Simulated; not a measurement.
**Molecular dynamics, with input and output: AlPH6O (part 1 of 3)**

AlPH6O, computed with RKS B3LYP/6-31G*.

It belongs to a series of runs on one base structure; here: dynamics from the highest image of the converged band. Figures and captions count atoms from 1; the log counts them from 0 in places.

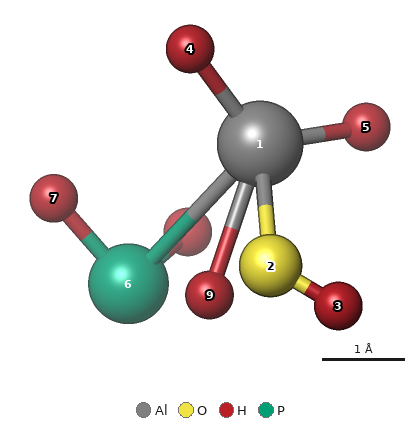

The starting structure (ball-and-stick view, seen at a tilt; atoms are numbered from 1 in the order of the input). Sticks mark near contacts. Bond lengths as drawn: Al–H 1.58 to 1.97 Å, Al–O 1.86 Å, Al–P 2.69 Å, H–O 0.97 Å and H–P 1.42 Å.

## The input
```yaml
crystal:
  periodic: [false, false, false]
  atoms:
    - { symbol: Al, position_ang: [0.397942, 0.294178, 0.26066] }
    - { symbol: O, position_ang: [-0.312945, -0.197466, 1.908763] }
    - { symbol: H, position_ang: [-1.216216, -0.555993, 1.93024] }
    - { symbol: H, position_ang: [1.947876, 0.014802, 0.124662] }
    - { symbol: H, position_ang: [-0.65703, 0.124599, -0.914304] }
    - { symbol: P, position_ang: [0.021354, 2.699563, 1.408056] }
    - { symbol: H, position_ang: [1.418034, 2.771829, 1.163173] }
    - { symbol: H, position_ang: [-0.40541, 2.876591, 0.062947] }
    - { symbol: H, position_ang: [-0.324804, 1.083296, 1.912403] }
basis:
  gaussian: { orbitals: "6-31G*" }
hamiltonian:
  xc: b3lyp
md:
  timestep: 0.5
  n_steps: 200
  ensemble: nve
  temperature: 300.0
  initial_velocities: maxwell_boltzmann
  seed: 2130
```

Machine: 1 thread of Arm Neoverse V1, 24 GiB of memory available, shared host.

Launched with:
```bash
dft run input.yaml --threads 1 --pin off --max-ram 2048MiB --backend cpu --events-out ev --progress --plain --runs-dir out
```

## Log
```
Engine: dft, aarch64-unknown-linux-gnu
Functional definition: B3LYP
  parameter a0 = 0.2
  parameter ax = 0.72
  parameter ac = 0.81
  exchange = (1 - a0 - ax)*slater_x + ax*b88_x + a0*exact_x
  correlation = (1 - ac)*vwn_rpa_c + ac*lyp_c
686 factors; integrals over basis functions are off by at most 7.4e-4 eV
mean field evaluation 1: about -18026.0017 eV, gradient 4.8e1 eV
mean field evaluation 2: about -18017.3238 eV, gradient 8.4e1 eV
mean field evaluation 4: about -18030.0392 eV, gradient 2.3e0 eV
mean field evaluation 8: about -18030.0671 eV, gradient 9.1e-2 eV
mean field evaluation 16: about -18030.0671 eV, gradient 1.8e-5 eV
mean field -18030.06709836 eV, -662.5927446463 hartree, gradient 1.8e-5 eV, S^2 0.000000; 0 other end points of the search recorded, 0 dependent functions left out
the calculation of the forces begins
reference -18030.06736691 eV, -662.5927545155 hartree; 21, 21 occupied and 44, 44 virtual orbitals, 686 factors
md step     0: t =     0.00 fs  T =   300.0 K  F+E_penalty+E_count = -18030.06709836 eV  E_kin = 0.271446 eV  conserved = -18029.79565236 eV  (24 SCF iters)
these checks for a lower state are left out or cut short: starts, cluster_reference, orbital_swaps, neighbouring_geometries, increment
686 factors; integrals over basis functions are off by at most 7.4e-4 eV
mean field -18030.06301307 eV, -662.5925945147 hartree, gradient 1.2e-5 eV, S^2 0.000000; 0 other end points of the search recorded, 0 dependent functions left out
the calculation of the forces begins
reference -18030.06328125 eV, -662.5926043702 hartree; 21, 21 occupied and 44, 44 virtual orbitals, 686 factors
md step     1: t =     0.50 fs  T =   295.5 K  F+E_penalty+E_count = -18030.06301307 eV  E_kin = 0.267411 eV  conserved = -18029.79560214 eV  (23 SCF iters)
[... from here on the SCF iterations and repeated set-up lines of each step are left out, up to the last step ...]
md step     2: t =     1.00 fs  T =   283.2 K  F+E_penalty+E_count = -18030.05167506 eV  E_kin = 0.256229 eV  conserved = -18029.79544649 eV  (23 SCF iters)
md step     3: t =     1.50 fs  T =   265.6 K  F+E_penalty+E_count = -18030.03553721 eV  E_kin = 0.240309 eV  conserved = -18029.79522836 eV  (22 SCF iters)
md step     4: t =     2.00 fs  T =   246.4 K  F+E_penalty+E_count = -18030.01800024 eV  E_kin = 0.222985 eV  conserved = -18029.79501534 eV  (22 SCF iters)
md step     5: t =     2.50 fs  T =   229.3 K  F+E_penalty+E_count = -18030.00237479 eV  E_kin = 0.207505 eV  conserved = -18029.79486972 eV  (23 SCF iters)
md step     6: t =     3.00 fs  T =   216.7 K  F+E_penalty+E_count = -18029.99092910 eV  E_kin = 0.196108 eV  conserved = -18029.79482071 eV  (23 SCF iters)
md step     7: t =     3.50 fs  T =   209.5 K  F+E_penalty+E_count = -18029.98443311 eV  E_kin = 0.189575 eV  conserved = -18029.79485838 eV  (22 SCF iters)
md step     8: t =     4.00 fs  T =   207.1 K  F+E_penalty+E_count = -18029.98230723 eV  E_kin = 0.187361 eV  conserved = -18029.79494668 eV  (24 SCF iters)
md step     9: t =     4.50 fs  T =   207.9 K  F+E_penalty+E_count = -18029.98316976 eV  E_kin = 0.188123 eV  conserved = -18029.79504682 eV  (24 SCF iters)
md step    10: t =     5.00 fs  T =   210.3 K  F+E_penalty+E_count = -18029.98544358 eV  E_kin = 0.190312 eV  conserved = -18029.79513132 eV  (24 SCF iters)
md step    11: t =     5.50 fs  T =   212.9 K  F+E_penalty+E_count = -18029.98778543 eV  E_kin = 0.192596 eV  conserved = -18029.79518902 eV  (23 SCF iters)
md step    12: t =     6.00 fs  T =   214.5 K  F+E_penalty+E_count = -18029.98926305 eV  E_kin = 0.194042 eV  conserved = -18029.79522110 eV  (22 SCF iters)
md step    13: t =     6.50 fs  T =   214.5 K  F+E_penalty+E_count = -18029.98933710 eV  E_kin = 0.194102 eV  conserved = -18029.79523525 eV  (22 SCF iters)
md step    14: t =     7.00 fs  T =   212.8 K  F+E_penalty+E_count = -18029.98775084 eV  E_kin = 0.192513 eV  conserved = -18029.79523749 eV  (23 SCF iters)
md step    15: t =     7.50 fs  T =   209.1 K  F+E_penalty+E_count = -18029.98443856 eV  E_kin = 0.189210 eV  conserved = -18029.79522858 eV  (24 SCF iters)
md step    16: t =     8.00 fs  T =   203.7 K  F+E_penalty+E_count = -18029.97952503 eV  E_kin = 0.184323 eV  conserved = -18029.79520183 eV  (24 SCF iters)
md step    17: t =     8.50 fs  T =   197.1 K  F+E_penalty+E_count = -18029.97344409 eV  E_kin = 0.178300 eV  conserved = -18029.79514377 eV  (23 SCF iters)
md step    18: t =     9.00 fs  T =   190.2 K  F+E_penalty+E_count = -18029.96713926 eV  E_kin = 0.172095 eV  conserved = -18029.79504437 eV  (28 SCF iters)
md step    19: t =     9.50 fs  T =   184.9 K  F+E_penalty+E_count = -18029.96221483 eV  E_kin = 0.167308 eV  conserved = -18029.79490673 eV  (28 SCF iters)
md step    20: t =    10.00 fs  T =   183.6 K  F+E_penalty+E_count = -18029.96087200 eV  E_kin = 0.166116 eV  conserved = -18029.79475559 eV  (26 SCF iters)
md step    21: t =    10.50 fs  T =   188.9 K  F+E_penalty+E_count = -18029.96551048 eV  E_kin = 0.170876 eV  conserved = -18029.79463468 eV  (28 SCF iters)
md step    22: t =    11.00 fs  T =   202.8 K  F+E_penalty+E_count = -18029.97805496 eV  E_kin = 0.183467 eV  conserved = -18029.79458838 eV  (28 SCF iters)
md step    23: t =    11.50 fs  T =   226.2 K  F+E_penalty+E_count = -18029.99928540 eV  E_kin = 0.204646 eV  conserved = -18029.79463895 eV  (28 SCF iters)
md step    24: t =    12.00 fs  T =   258.3 K  F+E_penalty+E_count = -18030.02851263 eV  E_kin = 0.233737 eV  conserved = -18029.79477588 eV  (26 SCF iters)
md step    25: t =    12.50 fs  T =   297.1 K  F+E_penalty+E_count = -18030.06374995 eV  E_kin = 0.268781 eV  conserved = -18029.79496875 eV  (26 SCF iters)
md step    26: t =    13.00 fs  T =   339.3 K  F+E_penalty+E_count = -18030.10220467 eV  E_kin = 0.307015 eV  conserved = -18029.79518989 eV  (26 SCF iters)
md step    27: t =    13.50 fs  T =   381.6 K  F+E_penalty+E_count = -18030.14074372 eV  E_kin = 0.345313 eV  conserved = -18029.79543048 eV  (26 SCF iters)
md step    28: t =    14.00 fs  T =   420.4 K  F+E_penalty+E_count = -18030.17608739 eV  E_kin = 0.380390 eV  conserved = -18029.79569769 eV  (27 SCF iters)
md step    29: t =    14.50 fs  T =   451.8 K  F+E_penalty+E_count = -18030.20476515 eV  E_kin = 0.408771 eV  conserved = -18029.79599433 eV  (26 SCF iters)
md step    30: t =    15.00 fs  T =   471.7 K  F+E_penalty+E_count = -18030.22312361 eV  E_kin = 0.426831 eV  conserved = -18029.79629212 eV  (27 SCF iters)
md step    31: t =    15.50 fs  T =   476.6 K  F+E_penalty+E_count = -18030.22777629 eV  E_kin = 0.431263 eV  conserved = -18029.79651325 eV  (26 SCF iters)
md step    32: t =    16.00 fs  T =   464.4 K  F+E_penalty+E_count = -18030.21676968 eV  E_kin = 0.420238 eV  conserved = -18029.79653144 eV  (27 SCF iters)
md step    33: t =    16.50 fs  T =   436.7 K  F+E_penalty+E_count = -18030.19138001 eV  E_kin = 0.395155 eV  conserved = -18029.79622503 eV  (27 SCF iters)
md step    34: t =    17.00 fs  T =   400.3 K  F+E_penalty+E_count = -18030.15775478 eV  E_kin = 0.362182 eV  conserved = -18029.79557314 eV  (27 SCF iters)
md step    35: t =    17.50 fs  T =   367.2 K  F+E_penalty+E_count = -18030.12697431 eV  E_kin = 0.332227 eV  conserved = -18029.79474776 eV  (26 SCF iters)
md step    36: t =    18.00 fs  T =   351.7 K  F+E_penalty+E_count = -18030.11227841 eV  E_kin = 0.318180 eV  conserved = -18029.79409812 eV  (26 SCF iters)
md step    37: t =    18.50 fs  T =   364.6 K  F+E_penalty+E_count = -18030.12383386 eV  E_kin = 0.329870 eV  conserved = -18029.79396382 eV  (26 SCF iters)
md step    38: t =    19.00 fs  T =   408.2 K  F+E_penalty+E_count = -18030.16376293 eV  E_kin = 0.369326 eV  conserved = -18029.79443659 eV  (28 SCF iters)
md step    39: t =    19.50 fs  T =   474.7 K  F+E_penalty+E_count = -18030.22479673 eV  E_kin = 0.429504 eV  conserved = -18029.79529292 eV  (27 SCF iters)
md step    40: t =    20.00 fs  T =   549.7 K  F+E_penalty+E_count = -18030.29352832 eV  E_kin = 0.497370 eV  conserved = -18029.79615870 eV  (25 SCF iters)
md step    41: t =    20.50 fs  T =   618.0 K  F+E_penalty+E_count = -18030.35596376 eV  E_kin = 0.559223 eV  conserved = -18029.79674103 eV  (26 SCF iters)
md step    42: t =    21.00 fs  T =   668.8 K  F+E_penalty+E_count = -18030.40206393 eV  E_kin = 0.605129 eV  conserved = -18029.79693531 eV  (26 SCF iters)
md step    43: t =    21.50 fs  T =   697.1 K  F+E_penalty+E_count = -18030.42758369 eV  E_kin = 0.630788 eV  conserved = -18029.79679612 eV  (28 SCF iters)
md step    44: t =    22.00 fs  T =   704.1 K  F+E_penalty+E_count = -18030.43350792 eV  E_kin = 0.637058 eV  conserved = -18029.79645021 eV  (28 SCF iters)
md step    45: t =    22.50 fs  T =   694.3 K  F+E_penalty+E_count = -18030.42427914 eV  E_kin = 0.628252 eV  conserved = -18029.79602668 eV  (27 SCF iters)
md step    46: t =    23.00 fs  T =   674.4 K  F+E_penalty+E_count = -18030.40585807 eV  E_kin = 0.610235 eV  conserved = -18029.79562317 eV  (27 SCF iters)
md step    47: t =    23.50 fs  T =   650.8 K  F+E_penalty+E_count = -18030.38417663 eV  E_kin = 0.588879 eV  conserved = -18029.79529744 eV  (28 SCF iters)
md step    48: t =    24.00 fs  T =   629.0 K  F+E_penalty+E_count = -18030.36416130 eV  E_kin = 0.569089 eV  conserved = -18029.79507223 eV  (28 SCF iters)
md step    49: t =    24.50 fs  T =   612.7 K  F+E_penalty+E_count = -18030.34929140 eV  E_kin = 0.554346 eV  conserved = -18029.79494541 eV  (27 SCF iters)
md step    50: t =    25.00 fs  T =   604.2 K  F+E_penalty+E_count = -18030.34157031 eV  E_kin = 0.546673 eV  conserved = -18029.79489698 eV  (28 SCF iters)
md step    51: t =    25.50 fs  T =   604.4 K  F+E_penalty+E_count = -18030.34178867 eV  E_kin = 0.546890 eV  conserved = -18029.79489883 eV  (27 SCF iters)
md step    52: t =    26.00 fs  T =   613.4 K  F+E_penalty+E_count = -18030.34995310 eV  E_kin = 0.555033 eV  conserved = -18029.79491993 eV  (28 SCF iters)
md step    53: t =    26.50 fs  T =   630.9 K  F+E_penalty+E_count = -18030.36576161 eV  E_kin = 0.570824 eV  conserved = -18029.79493747 eV  (27 SCF iters)
md step    54: t =    27.00 fs  T =   656.5 K  F+E_penalty+E_count = -18030.38895809 eV  E_kin = 0.594010 eV  conserved = -18029.79494804 eV  (27 SCF iters)
md step    55: t =    27.50 fs  T =   690.1 K  F+E_penalty+E_count = -18030.41938401 eV  E_kin = 0.624408 eV  conserved = -18029.79497627 eV  (27 SCF iters)
md step    56: t =    28.00 fs  T =   731.1 K  F+E_penalty+E_count = -18030.45660603 eV  E_kin = 0.661536 eV  conserved = -18029.79507053 eV  (27 SCF iters)
md step    57: t =    28.50 fs  T =   778.0 K  F+E_penalty+E_count = -18030.49919825 eV  E_kin = 0.703917 eV  conserved = -18029.79528136 eV  (27 SCF iters)
md step    58: t =    29.00 fs  T =   827.1 K  F+E_penalty+E_count = -18030.54401874 eV  E_kin = 0.748391 eV  conserved = -18029.79562771 eV  (28 SCF iters)
md step    59: t =    29.50 fs  T =   873.0 K  F+E_penalty+E_count = -18030.58596685 eV  E_kin = 0.789891 eV  conserved = -18029.79607619 eV  (25 SCF iters)
md step    60: t =    30.00 fs  T =   908.5 K  F+E_penalty+E_count = -18030.61855899 eV  E_kin = 0.822023 eV  conserved = -18029.79653595 eV  (28 SCF iters)
md step    61: t =    30.50 fs  T =   926.7 K  F+E_penalty+E_count = -18030.63537237 eV  E_kin = 0.838500 eV  conserved = -18029.79687204 eV  (27 SCF iters)
md step    62: t =    31.00 fs  T =   923.1 K  F+E_penalty+E_count = -18030.63213333 eV  E_kin = 0.835204 eV  conserved = -18029.79692980 eV  (27 SCF iters)
md step    63: t =    31.50 fs  T =   897.9 K  F+E_penalty+E_count = -18030.60902263 eV  E_kin = 0.812441 eV  conserved = -18029.79658126 eV  (27 SCF iters)
md step    64: t =    32.00 fs  T =   858.3 K  F+E_penalty+E_count = -18030.57243034 eV  E_kin = 0.776617 eV  conserved = -18029.79581306 eV  (27 SCF iters)
md step    65: t =    32.50 fs  T =   817.9 K  F+E_penalty+E_count = -18030.53487639 eV  E_kin = 0.740054 eV  conserved = -18029.79482198 eV  (27 SCF iters)
md step    66: t =    33.00 fs  T =   793.3 K  F+E_penalty+E_count = -18030.51181378 eV  E_kin = 0.717800 eV  conserved = -18029.79401367 eV  (27 SCF iters)
md step    67: t =    33.50 fs  T =   797.6 K  F+E_penalty+E_count = -18030.51552125 eV  E_kin = 0.721709 eV  conserved = -18029.79381257 eV  (27 SCF iters)
md step    68: t =    34.00 fs  T =   834.0 K  F+E_penalty+E_count = -18030.54894403 eV  E_kin = 0.754579 eV  conserved = -18029.79436463 eV  (27 SCF iters)
md step    69: t =    34.50 fs  T =   893.3 K  F+E_penalty+E_count = -18030.60364526 eV  E_kin = 0.808237 eV  conserved = -18029.79540846 eV  (27 SCF iters)
md step    70: t =    35.00 fs  T =   958.4 K  F+E_penalty+E_count = -18030.66364027 eV  E_kin = 0.867188 eV  conserved = -18029.79645239 eV  (27 SCF iters)
md step    71: t =    35.50 fs  T =  1011.8 K  F+E_penalty+E_count = -18030.71260241 eV  E_kin = 0.915507 eV  conserved = -18029.79709561 eV  (27 SCF iters)
md step    72: t =    36.00 fs  T =  1041.9 K  F+E_penalty+E_count = -18030.73993702 eV  E_kin = 0.942732 eV  conserved = -18029.79720462 eV  (27 SCF iters)
md step    73: t =    36.50 fs  T =  1045.6 K  F+E_penalty+E_count = -18030.74300861 eV  E_kin = 0.946119 eV  conserved = -18029.79688960 eV  (28 SCF iters)
md step    74: t =    37.00 fs  T =  1027.1 K  F+E_penalty+E_count = -18030.72573885 eV  E_kin = 0.929372 eV  conserved = -18029.79636653 eV  (27 SCF iters)
md step    75: t =    37.50 fs  T =   994.3 K  F+E_penalty+E_count = -18030.69549309 eV  E_kin = 0.899663 eV  conserved = -18029.79583021 eV  (28 SCF iters)
md step    76: t =    38.00 fs  T =   955.7 K  F+E_penalty+E_count = -18030.66013912 eV  E_kin = 0.864748 eV  conserved = -18029.79539153 eV  (28 SCF iters)
md step    77: t =    38.50 fs  T =   918.7 K  F+E_penalty+E_count = -18030.62629319 eV  E_kin = 0.831218 eV  conserved = -18029.79507547 eV  (27 SCF iters)
md step    78: t =    39.00 fs  T =   888.6 K  F+E_penalty+E_count = -18030.59883920 eV  E_kin = 0.803981 eV  conserved = -18029.79485777 eV  (25 SCF iters)
md step    79: t =    39.50 fs  T =   869.2 K  F+E_penalty+E_count = -18030.58120895 eV  E_kin = 0.786494 eV  conserved = -18029.79471494 eV  (27 SCF iters)
md step    80: t =    40.00 fs  T =   863.3 K  F+E_penalty+E_count = -18030.57575654 eV  E_kin = 0.781134 eV  conserved = -18029.79462279 eV  (23 SCF iters)
md step    81: t =    40.50 fs  T =   872.4 K  F+E_penalty+E_count = -18030.58394823 eV  E_kin = 0.789353 eV  conserved = -18029.79459568 eV  (22 SCF iters)
md step    82: t =    41.00 fs  T =   896.9 K  F+E_penalty+E_count = -18030.60618927 eV  E_kin = 0.811536 eV  conserved = -18029.79465367 eV  (22 SCF iters)
md step    83: t =    41.50 fs  T =   935.8 K  F+E_penalty+E_count = -18030.64151137 eV  E_kin = 0.846693 eV  conserved = -18029.79481795 eV  (22 SCF iters)
md step    84: t =    42.00 fs  T =   986.0 K  F+E_penalty+E_count = -18030.68725935 eV  E_kin = 0.892159 eV  conserved = -18029.79510070 eV  (27 SCF iters)
md step    85: t =    42.50 fs  T =  1042.7 K  F+E_penalty+E_count = -18030.73893315 eV  E_kin = 0.943433 eV  conserved = -18029.79549984 eV  (27 SCF iters)
md step    86: t =    43.00 fs  T =  1098.9 K  F+E_penalty+E_count = -18030.79028925 eV  E_kin = 0.994298 eV  conserved = -18029.79599086 eV  (28 SCF iters)
md step    87: t =    43.50 fs  T =  1146.4 K  F+E_penalty+E_count = -18030.83380629 eV  E_kin = 1.037284 eV  conserved = -18029.79652221 eV  (28 SCF iters)
md step    88: t =    44.00 fs  T =  1176.6 K  F+E_penalty+E_count = -18030.86160213 eV  E_kin = 1.064596 eV  conserved = -18029.79700653 eV  (27 SCF iters)
md step    89: t =    44.50 fs  T =  1182.1 K  F+E_penalty+E_count = -18030.86688923 eV  E_kin = 1.069573 eV  conserved = -18029.79731652 eV  (27 SCF iters)
```

Cost: the B3LYP/6-31G* dynamics run behind this (9 atoms in its input) took 8.6 min of wall time on one thread of Arm Neoverse V1. The machine was shared, and the program was a development build.
